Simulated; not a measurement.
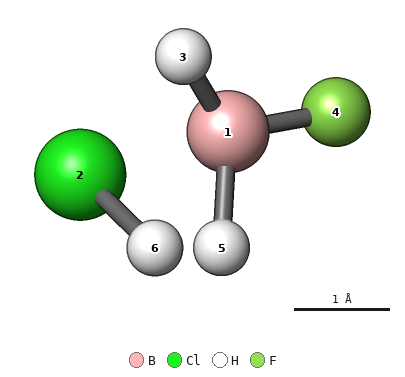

Figure 1. The input geometry (ball-and-stick view, seen at a tilt; atoms are numbered from 1 in the order of the input). Bond lengths as drawn: B–F 1.33 Å, B–H 1.20 to 1.31 Å and Cl–H 1.55 Å.

# Molecular dynamics of BH3ClF (part 1 of 4)

System: BH3ClF.
Method: RKS B3LYP/def2-SVP.

It belongs to a series of runs on one base structure; here: dynamics from the highest image of the converged band. Figures and captions count atoms from 1; the log counts them from 0 in places.

The input
```yaml
crystal:
  periodic: [false, false, false]
  atoms:
    - { symbol: B, position_ang: [0.01001, -0.278646, 0.026657] }
    - { symbol: Cl, position_ang: [0.018658, 0.111059, 2.140854] }
    - { symbol: H, position_ang: [1.054017, 0.135292, -0.3888] }
    - { symbol: F, position_ang: [-1.167926, 0.075415, -0.473347] }
    - { symbol: H, position_ang: [0.074415, -1.571792, 0.255481] }
    - { symbol: H, position_ang: [0.016026, -1.141928, 1.230455] }
basis:
  gaussian: { orbitals: def2-SVP }
hamiltonian:
  xc: b3lyp
md:
  timestep: 0.5
  n_steps: 200
  ensemble: nve
  temperature: 300.0
  initial_velocities: maxwell_boltzmann
  seed: 6717
```

Command:
```bash
dft run input.yaml --threads 1 --pin off --max-ram 2048MiB --backend cpu --events-out ev --progress --plain --runs-dir out
```

Log
```
Engine: dft, aarch64-unknown-linux-gnu
Functional definition: B3LYP
  parameter a0 = 0.2
  parameter ax = 0.72
  parameter ac = 0.81
  exchange = (1 - a0 - ax)*slater_x + ax*b88_x + a0*exact_x
  correlation = (1 - ac)*vwn_rpa_c + ac*lyp_c
642 factors; integrals over basis functions are off by at most 4.5e-4 eV
mean field evaluation 1: about -15957.7492 eV, gradient 2.5e1 eV
mean field evaluation 2: about -15956.6796 eV, gradient 3.8e1 eV
mean field evaluation 4: about -15958.9298 eV, gradient 7.6e-1 eV
mean field evaluation 8: about -15958.9567 eV, gradient 2.5e-2 eV
mean field -15958.95673456 eV, -586.4808426258 hartree, gradient 7.8e-5 eV, S^2 0.000000; 0 other end points of the search recorded, 0 dependent functions left out
the calculation of the forces begins
reference -15958.95692094 eV, -586.4808494752 hartree; 17, 17 occupied and 44, 44 virtual orbitals, 642 factors
md step     0: t =     0.00 fs  T =   300.0 K  F+E_penalty+E_count = -15958.95673456 eV  E_kin = 0.155112 eV  conserved = -15958.80162256 eV  (23 SCF iters)
these checks for a lower state are left out or cut short: starts, cluster_reference, orbital_swaps, neighbouring_geometries, increment
642 factors; integrals over basis functions are off by at most 4.5e-4 eV
mean field evaluation 16: about -15958.9311 eV, gradient 3.1e-3 eV
mean field -15958.95638840 eV, -586.4808299046 hartree, gradient 5.8e-6 eV, S^2 0.000000; 0 other end points of the search recorded, 0 dependent functions left out
the calculation of the forces begins
reference -15958.95657451 eV, -586.4808367440 hartree; 17, 17 occupied and 44, 44 virtual orbitals, 642 factors
md step     1: t =     0.50 fs  T =   299.3 K  F+E_penalty+E_count = -15958.95638840 eV  E_kin = 0.154771 eV  conserved = -15958.80161740 eV  (30 SCF iters)
[... from here on the SCF iterations and repeated set-up lines of each step are left out, up to the last step ...]
md step     2: t =     1.00 fs  T =   297.5 K  F+E_penalty+E_count = -15958.95543177 eV  E_kin = 0.153829 eV  conserved = -15958.80160271 eV  (30 SCF iters)
md step     3: t =     1.50 fs  T =   295.0 K  F+E_penalty+E_count = -15958.95409868 eV  E_kin = 0.152519 eV  conserved = -15958.80157918 eV  (30 SCF iters)
md step     4: t =     2.00 fs  T =   292.5 K  F+E_penalty+E_count = -15958.95276368 eV  E_kin = 0.151215 eV  conserved = -15958.80154840 eV  (30 SCF iters)
md step     5: t =     2.50 fs  T =   290.9 K  F+E_penalty+E_count = -15958.95191644 eV  E_kin = 0.150404 eV  conserved = -15958.80151256 eV  (30 SCF iters)
md step     6: t =     3.00 fs  T =   291.4 K  F+E_penalty+E_count = -15958.95212701 eV  E_kin = 0.150653 eV  conserved = -15958.80147416 eV  (30 SCF iters)
md step     7: t =     3.50 fs  T =   295.1 K  F+E_penalty+E_count = -15958.95400664 eV  E_kin = 0.152571 eV  conserved = -15958.80143584 eV  (30 SCF iters)
md step     8: t =     4.00 fs  T =   303.2 K  F+E_penalty+E_count = -15958.95816700 eV  E_kin = 0.156767 eV  conserved = -15958.80140036 eV  (30 SCF iters)
md step     9: t =     4.50 fs  T =   316.8 K  F+E_penalty+E_count = -15958.96517788 eV  E_kin = 0.163806 eV  conserved = -15958.80137149 eV  (30 SCF iters)
md step    10: t =     5.00 fs  T =   336.8 K  F+E_penalty+E_count = -15958.97551604 eV  E_kin = 0.174162 eV  conserved = -15958.80135384 eV  (30 SCF iters)
md step    11: t =     5.50 fs  T =   363.9 K  F+E_penalty+E_count = -15958.98949975 eV  E_kin = 0.188146 eV  conserved = -15958.80135389 eV  (30 SCF iters)
md step    12: t =     6.00 fs  T =   398.1 K  F+E_penalty+E_count = -15959.00720151 eV  E_kin = 0.205822 eV  conserved = -15958.80137957 eV  (30 SCF iters)
md step    13: t =     6.50 fs  T =   438.9 K  F+E_penalty+E_count = -15959.02834678 eV  E_kin = 0.226909 eV  conserved = -15958.80143809 eV  (30 SCF iters)
md step    14: t =     7.00 fs  T =   484.9 K  F+E_penalty+E_count = -15959.05223358 eV  E_kin = 0.250703 eV  conserved = -15958.80153082 eV  (30 SCF iters)
md step    15: t =     7.50 fs  T =   534.0 K  F+E_penalty+E_count = -15959.07775108 eV  E_kin = 0.276107 eV  conserved = -15958.80164454 eV  (25 SCF iters)
md step    16: t =     8.00 fs  T =   583.9 K  F+E_penalty+E_count = -15959.10362052 eV  E_kin = 0.301878 eV  conserved = -15958.80174250 eV  (30 SCF iters)
md step    17: t =     8.50 fs  T =   632.8 K  F+E_penalty+E_count = -15959.12897180 eV  E_kin = 0.327207 eV  conserved = -15958.80176491 eV  (30 SCF iters)
md step    18: t =     9.00 fs  T =   681.9 K  F+E_penalty+E_count = -15959.15420222 eV  E_kin = 0.352545 eV  conserved = -15958.80165750 eV  (30 SCF iters)
md step    19: t =     9.50 fs  T =   735.4 K  F+E_penalty+E_count = -15959.18166380 eV  E_kin = 0.380235 eV  conserved = -15958.80142905 eV  (30 SCF iters)
md step    20: t =    10.00 fs  T =   801.0 K  F+E_penalty+E_count = -15959.21533848 eV  E_kin = 0.414139 eV  conserved = -15958.80119961 eV  (30 SCF iters)
md step    21: t =    10.50 fs  T =   885.4 K  F+E_penalty+E_count = -15959.25892463 eV  E_kin = 0.457773 eV  conserved = -15958.80115162 eV  (30 SCF iters)
md step    22: t =    11.00 fs  T =   989.8 K  F+E_penalty+E_count = -15959.31314981 eV  E_kin = 0.511772 eV  conserved = -15958.80137774 eV  (30 SCF iters)
md step    23: t =    11.50 fs  T =  1107.7 K  F+E_penalty+E_count = -15959.37449397 eV  E_kin = 0.572720 eV  conserved = -15958.80177447 eV  (30 SCF iters)
md step    24: t =    12.00 fs  T =  1227.5 K  F+E_penalty+E_count = -15959.43678365 eV  E_kin = 0.634666 eV  conserved = -15958.80211813 eV  (30 SCF iters)
md step    25: t =    12.50 fs  T =  1339.0 K  F+E_penalty+E_count = -15959.49455584 eV  E_kin = 0.692314 eV  conserved = -15958.80224141 eV  (30 SCF iters)
md step    26: t =    13.00 fs  T =  1438.1 K  F+E_penalty+E_count = -15959.54566148 eV  E_kin = 0.743536 eV  conserved = -15958.80212516 eV  (30 SCF iters)
md step    27: t =    13.50 fs  T =  1527.6 K  F+E_penalty+E_count = -15959.59167938 eV  E_kin = 0.789814 eV  conserved = -15958.80186511 eV  (30 SCF iters)
md step    28: t =    14.00 fs  T =  1614.8 K  F+E_penalty+E_count = -15959.63652173 eV  E_kin = 0.834926 eV  conserved = -15958.80159568 eV  (30 SCF iters)
md step    29: t =    14.50 fs  T =  1707.6 K  F+E_penalty+E_count = -15959.68435088 eV  E_kin = 0.882914 eV  conserved = -15958.80143689 eV  (30 SCF iters)
md step    30: t =    15.00 fs  T =  1810.7 K  F+E_penalty+E_count = -15959.73766670 eV  E_kin = 0.936195 eV  conserved = -15958.80147139 eV  (30 SCF iters)
md step    31: t =    15.50 fs  T =  1923.0 K  F+E_penalty+E_count = -15959.79599709 eV  E_kin = 0.994269 eV  conserved = -15958.80172824 eV  (30 SCF iters)
md step    32: t =    16.00 fs  T =  2037.3 K  F+E_penalty+E_count = -15959.85550257 eV  E_kin = 1.053350 eV  conserved = -15958.80215243 eV  (25 SCF iters)
md step    33: t =    16.50 fs  T =  2141.8 K  F+E_penalty+E_count = -15959.90995089 eV  E_kin = 1.107379 eV  conserved = -15958.80257235 eV  (29 SCF iters)
md step    34: t =    17.00 fs  T =  2225.6 K  F+E_penalty+E_count = -15959.95346851 eV  E_kin = 1.150748 eV  conserved = -15958.80272086 eV  (29 SCF iters)
md step    35: t =    17.50 fs  T =  2286.3 K  F+E_penalty+E_count = -15959.98453151 eV  E_kin = 1.182127 eV  conserved = -15958.80240416 eV  (30 SCF iters)
md step    36: t =    18.00 fs  T =  2333.9 K  F+E_penalty+E_count = -15960.00851962 eV  E_kin = 1.206736 eV  conserved = -15958.80178333 eV  (30 SCF iters)
md step    37: t =    18.50 fs  T =  2385.8 K  F+E_penalty+E_count = -15960.03494902 eV  E_kin = 1.233545 eV  conserved = -15958.80140441 eV  (30 SCF iters)
md step    38: t =    19.00 fs  T =  2452.0 K  F+E_penalty+E_count = -15960.06947315 eV  E_kin = 1.267795 eV  conserved = -15958.80167813 eV  (30 SCF iters)
md step    39: t =    19.50 fs  T =  2525.4 K  F+E_penalty+E_count = -15960.10812962 eV  E_kin = 1.305758 eV  conserved = -15958.80237137 eV  (30 SCF iters)
md step    40: t =    20.00 fs  T =  2587.4 K  F+E_penalty+E_count = -15960.14068280 eV  E_kin = 1.337796 eV  conserved = -15958.80288729 eV  (30 SCF iters)
md step    41: t =    20.50 fs  T =  2623.3 K  F+E_penalty+E_count = -15960.15926962 eV  E_kin = 1.356370 eV  conserved = -15958.80289971 eV  (30 SCF iters)
md step    42: t =    21.00 fs  T =  2632.2 K  F+E_penalty+E_count = -15960.16348785 eV  E_kin = 1.360973 eV  conserved = -15958.80251499 eV  (30 SCF iters)
md step    43: t =    21.50 fs  T =  2624.8 K  F+E_penalty+E_count = -15960.15913864 eV  E_kin = 1.357115 eV  conserved = -15958.80202404 eV  (30 SCF iters)
md step    44: t =    22.00 fs  T =  2615.3 K  F+E_penalty+E_count = -15960.15389077 eV  E_kin = 1.352220 eV  conserved = -15958.80167101 eV  (30 SCF iters)
md step    45: t =    22.50 fs  T =  2614.5 K  F+E_penalty+E_count = -15960.15337922 eV  E_kin = 1.351797 eV  conserved = -15958.80158192 eV  (30 SCF iters)
md step    46: t =    23.00 fs  T =  2625.1 K  F+E_penalty+E_count = -15960.15906607 eV  E_kin = 1.357286 eV  conserved = -15958.80178019 eV  (30 SCF iters)
md step    47: t =    23.50 fs  T =  2641.3 K  F+E_penalty+E_count = -15960.16785051 eV  E_kin = 1.365665 eV  conserved = -15958.80218573 eV  (30 SCF iters)
md step    48: t =    24.00 fs  T =  2651.2 K  F+E_penalty+E_count = -15960.17338814 eV  E_kin = 1.370780 eV  conserved = -15958.80260862 eV  (30 SCF iters)
md step    49: t =    24.50 fs  T =  2642.8 K  F+E_penalty+E_count = -15960.16920468 eV  E_kin = 1.366438 eV  conserved = -15958.80276650 eV  (24 SCF iters)
md step    50: t =    25.00 fs  T =  2612.2 K  F+E_penalty+E_count = -15960.15305458 eV  E_kin = 1.350615 eV  conserved = -15958.80243951 eV  (30 SCF iters)
md step    51: t =    25.50 fs  T =  2569.0 K  F+E_penalty+E_count = -15960.13002182 eV  E_kin = 1.328282 eV  conserved = -15958.80174016 eV  (30 SCF iters)
md step    52: t =    26.00 fs  T =  2532.3 K  F+E_penalty+E_count = -15960.11050265 eV  E_kin = 1.309302 eV  conserved = -15958.80120049 eV  (29 SCF iters)
md step    53: t =    26.50 fs  T =  2516.3 K  F+E_penalty+E_count = -15960.10235705 eV  E_kin = 1.301047 eV  conserved = -15958.80130987 eV  (29 SCF iters)
md step    54: t =    27.00 fs  T =  2518.3 K  F+E_penalty+E_count = -15960.10399388 eV  E_kin = 1.302059 eV  conserved = -15958.80193460 eV  (29 SCF iters)
md step    55: t =    27.50 fs  T =  2521.6 K  F+E_penalty+E_count = -15960.10624583 eV  E_kin = 1.303760 eV  conserved = -15958.80248581 eV  (29 SCF iters)
md step    56: t =    28.00 fs  T =  2510.9 K  F+E_penalty+E_count = -15960.10079065 eV  E_kin = 1.298221 eV  conserved = -15958.80256966 eV  (29 SCF iters)
md step    57: t =    28.50 fs  T =  2483.2 K  F+E_penalty+E_count = -15960.08614199 eV  E_kin = 1.283907 eV  conserved = -15958.80223511 eV  (30 SCF iters)
md step    58: t =    29.00 fs  T =  2447.6 K  F+E_penalty+E_count = -15960.06727271 eV  E_kin = 1.265517 eV  conserved = -15958.80175588 eV  (30 SCF iters)
md step    59: t =    29.50 fs  T =  2418.1 K  F+E_penalty+E_count = -15960.05162216 eV  E_kin = 1.250246 eV  conserved = -15958.80137666 eV  (30 SCF iters)
md step    60: t =    30.00 fs  T =  2405.9 K  F+E_penalty+E_count = -15960.04518018 eV  E_kin = 1.243943 eV  conserved = -15958.80123729 eV  (30 SCF iters)
md step    61: t =    30.50 fs  T =  2415.2 K  F+E_penalty+E_count = -15960.05014793 eV  E_kin = 1.248772 eV  conserved = -15958.80137589 eV  (30 SCF iters)
md step    62: t =    31.00 fs  T =  2441.9 K  F+E_penalty+E_count = -15960.06427870 eV  E_kin = 1.262540 eV  conserved = -15958.80173908 eV  (31 SCF iters)
md step    63: t =    31.50 fs  T =  2474.9 K  F+E_penalty+E_count = -15960.08178516 eV  E_kin = 1.279611 eV  conserved = -15958.80217395 eV  (31 SCF iters)
md step    64: t =    32.00 fs  T =  2501.7 K  F+E_penalty+E_count = -15960.09590240 eV  E_kin = 1.293477 eV  conserved = -15958.80242531 eV  (31 SCF iters)
md step    65: t =    32.50 fs  T =  2515.6 K  F+E_penalty+E_count = -15960.10289346 eV  E_kin = 1.300648 eV  conserved = -15958.80224567 eV  (31 SCF iters)
md step    66: t =    33.00 fs  T =  2522.0 K  F+E_penalty+E_count = -15960.10564173 eV  E_kin = 1.303995 eV  conserved = -15958.80164722 eV  (25 SCF iters)
md step    67: t =    33.50 fs  T =  2537.6 K  F+E_penalty+E_count = -15960.11311158 eV  E_kin = 1.312039 eV  conserved = -15958.80107246 eV  (31 SCF iters)
md step    68: t =    34.00 fs  T =  2577.4 K  F+E_penalty+E_count = -15960.13367846 eV  E_kin = 1.332608 eV  conserved = -15958.80107036 eV  (30 SCF iters)
md step    69: t =    34.50 fs  T =  2641.3 K  F+E_penalty+E_count = -15960.16730550 eV  E_kin = 1.365633 eV  conserved = -15958.80167221 eV  (30 SCF iters)
md step    70: t =    35.00 fs  T =  2713.0 K  F+E_penalty+E_count = -15960.20510593 eV  E_kin = 1.402755 eV  conserved = -15958.80235134 eV  (31 SCF iters)
md step    71: t =    35.50 fs  T =  2773.9 K  F+E_penalty+E_count = -15960.23684039 eV  E_kin = 1.434214 eV  conserved = -15958.80262669 eV  (29 SCF iters)
md step    72: t =    36.00 fs  T =  2815.4 K  F+E_penalty+E_count = -15960.25809658 eV  E_kin = 1.455652 eV  conserved = -15958.80244411 eV  (31 SCF iters)
md step    73: t =    36.50 fs  T =  2842.0 K  F+E_penalty+E_count = -15960.27144382 eV  E_kin = 1.469403 eV  conserved = -15958.80204071 eV  (31 SCF iters)
md step    74: t =    37.00 fs  T =  2865.1 K  F+E_penalty+E_count = -15960.28304285 eV  E_kin = 1.481361 eV  conserved = -15958.80168219 eV  (30 SCF iters)
md step    75: t =    37.50 fs  T =  2895.3 K  F+E_penalty+E_count = -15960.29850630 eV  E_kin = 1.496968 eV  conserved = -15958.80153863 eV  (31 SCF iters)
md step    76: t =    38.00 fs  T =  2936.8 K  F+E_penalty+E_count = -15960.32009736 eV  E_kin = 1.518423 eV  conserved = -15958.80167457 eV  (31 SCF iters)
md step    77: t =    38.50 fs  T =  2985.4 K  F+E_penalty+E_count = -15960.34563201 eV  E_kin = 1.543571 eV  conserved = -15958.80206093 eV  (31 SCF iters)
md step    78: t =    39.00 fs  T =  3029.6 K  F+E_penalty+E_count = -15960.36899132 eV  E_kin = 1.566426 eV  conserved = -15958.80256549 eV  (30 SCF iters)
md step    79: t =    39.50 fs  T =  3054.7 K  F+E_penalty+E_count = -15960.38234044 eV  E_kin = 1.579395 eV  conserved = -15958.80294582 eV  (31 SCF iters)
md step    80: t =    40.00 fs  T =  3050.2 K  F+E_penalty+E_count = -15960.37999414 eV  E_kin = 1.577071 eV  conserved = -15958.80292265 eV  (31 SCF iters)
md step    81: t =    40.50 fs  T =  3017.5 K  F+E_penalty+E_count = -15960.36256709 eV  E_kin = 1.560159 eV  conserved = -15958.80240768 eV  (31 SCF iters)
md step    82: t =    41.00 fs  T =  2971.2 K  F+E_penalty+E_count = -15960.33796516 eV  E_kin = 1.536228 eV  conserved = -15958.80173683 eV  (30 SCF iters)
md step    83: t =    41.50 fs  T =  2929.5 K  F+E_penalty+E_count = -15960.31618481 eV  E_kin = 1.514693 eV  conserved = -15958.80149229 eV  (26 SCF iters)
md step    84: t =    42.00 fs  T =  2899.3 K  F+E_penalty+E_count = -15960.30091604 eV  E_kin = 1.499034 eV  conserved = -15958.80188161 eV  (31 SCF iters)
md step    85: t =    42.50 fs  T =  2870.4 K  F+E_penalty+E_count = -15960.28661314 eV  E_kin = 1.484131 eV  conserved = -15958.80248237 eV  (31 SCF iters)
md step    86: t =    43.00 fs  T =  2827.1 K  F+E_penalty+E_count = -15960.26445686 eV  E_kin = 1.461704 eV  conserved = -15958.80275309 eV  (30 SCF iters)
md step    87: t =    43.50 fs  T =  2761.4 K  F+E_penalty+E_count = -15960.23030132 eV  E_kin = 1.427763 eV  conserved = -15958.80253786 eV  (31 SCF iters)
md step    88: t =    44.00 fs  T =  2679.2 K  F+E_penalty+E_count = -15960.18729979 eV  E_kin = 1.385262 eV  conserved = -15958.80203779 eV  (31 SCF iters)
md step    89: t =    44.50 fs  T =  2594.8 K  F+E_penalty+E_count = -15960.14313749 eV  E_kin = 1.341600 eV  conserved = -15958.80153706 eV  (31 SCF iters)
md step    90: t =    45.00 fs  T =  2522.9 K  F+E_penalty+E_count = -15960.10567216 eV  E_kin = 1.304434 eV  conserved = -15958.80123785 eV  (24 SCF iters)
md step    91: t =    45.50 fs  T =  2472.6 K  F+E_penalty+E_count = -15960.07964452 eV  E_kin = 1.278414 eV  conserved = -15958.80123060 eV  (23 SCF iters)
md step    92: t =    46.00 fs  T =  2444.0 K  F+E_penalty+E_count = -15960.06514262 eV  E_kin = 1.263634 eV  conserved = -15958.80150864 eV  (24 SCF iters)
md step    93: t =    46.50 fs  T =  2428.7 K  F+E_penalty+E_count = -15960.05772480 eV  E_kin = 1.255760 eV  conserved = -15958.80196490 eV  (24 SCF iters)
md step    94: t =    47.00 fs  T =  2413.5 K  F+E_penalty+E_count = -15960.05023193 eV  E_kin = 1.247852 eV  conserved = -15958.80237977 eV  (24 SCF iters)
md step    95: t =    47.50 fs  T =  2386.4 K  F+E_penalty+E_count = -15960.03634032 eV  E_kin = 1.233875 eV  conserved = -15958.80246535 eV  (23 SCF iters)
md step    96: t =    48.00 fs  T =  2345.8 K  F+E_penalty+E_count = -15960.01493548 eV  E_kin = 1.212879 eV  conserved = -15958.80205607 eV  (24 SCF iters)
md step    97: t =    48.50 fs  T =  2303.4 K  F+E_penalty+E_count = -15959.99231655 eV  E_kin = 1.190942 eV  conserved = -15958.80137472 eV  (24 SCF iters)
md step    98: t =    49.00 fs  T =  2277.6 K  F+E_penalty+E_count = -15959.97859226 eV  E_kin = 1.177599 eV  conserved = -15958.80099338 eV  (23 SCF iters)
md step    99: t =    49.50 fs  T =  2278.5 K  F+E_penalty+E_count = -15959.97934372 eV  E_kin = 1.178074 eV  conserved = -15958.80126951 eV  (23 SCF iters)
md step   100: t =    50.00 fs  T =  2299.0 K  F+E_penalty+E_count = -15959.99057425 eV  E_kin = 1.188660 eV  conserved = -15958.80191441 eV  (23 SCF iters)
md step   101: t =    50.50 fs  T =  2321.7 K  F+E_penalty+E_count = -15960.00276541 eV  E_kin = 1.200411 eV  conserved = -15958.80235441 eV  (24 SCF iters)
md step   102: t =    51.00 fs  T =  2334.2 K  F+E_penalty+E_count = -15960.00917683 eV  E_kin = 1.206851 eV  conserved = -15958.80232595 eV  (30 SCF iters)
md step   103: t =    51.50 fs  T =  2336.5 K  F+E_penalty+E_count = -15960.01002206 eV  E_kin = 1.208054 eV  conserved = -15958.80196779 eV  (24 SCF iters)
md step   104: t =    52.00 fs  T =  2338.6 K  F+E_penalty+E_count = -15960.01069702 eV  E_kin = 1.209135 eV  conserved = -15958.80156233 eV  (31 SCF iters)
md step   105: t =    52.50 fs  T =  2352.2 K  F+E_penalty+E_count = -15960.01753494 eV  E_kin = 1.216207 eV  conserved = -15958.80132785 eV  (31 SCF iters)
md step   106: t =    53.00 fs  T =  2384.6 K  F+E_penalty+E_count = -15960.03429425 eV  E_kin = 1.232929 eV  conserved = -15958.80136528 eV  (31 SCF iters)
md step   107: t =    53.50 fs  T =  2434.6 K  F+E_penalty+E_count = -15960.06043782 eV  E_kin = 1.258764 eV  conserved = -15958.80167345 eV  (31 SCF iters)
md step   108: t =    54.00 fs  T =  2493.0 K  F+E_penalty+E_count = -15960.09112224 eV  E_kin = 1.288964 eV  conserved = -15958.80215836 eV  (31 SCF iters)
md step   109: t =    54.50 fs  T =  2545.6 K  F+E_penalty+E_count = -15960.11878070 eV  E_kin = 1.316158 eV  conserved = -15958.80262302 eV  (30 SCF iters)
md step   110: t =    55.00 fs  T =  2579.2 K  F+E_penalty+E_count = -15960.13634561 eV  E_kin = 1.333557 eV  conserved = -15958.80278827 eV  (30 SCF iters)
```

The B3LYP/def2-SVP dynamics run behind this (6 atoms in its input) took 4.6 min on one thread of Arm Neoverse V1, with a peak memory of 0.11 GiB. The host was shared, so the time is rough. The program was a development build.
